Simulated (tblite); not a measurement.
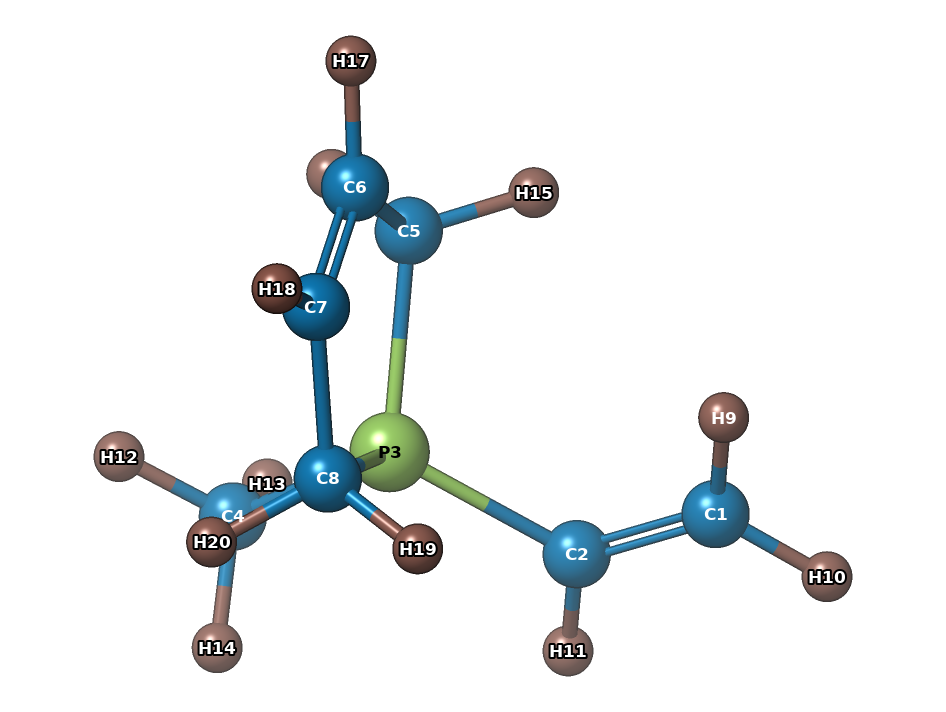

P3 lies behind C8. The molecule seen a little off the C8–P3 bond, C8 in front. Depth is shown by fading: the farther an atom, the more it takes the colour of the background. Charge +1, singlet. The geometry was computed by an optimisation with GFN2-xTB. A GFN2-xTB frequency run at this geometry shows a minimum.

### What is the torsion angle C7–C8–P3–C4? The sign is positive where the front bond must turn clockwise to cover the back bond.

−113°, anticlinal. The bonds about C8–P3 are eclipsed.
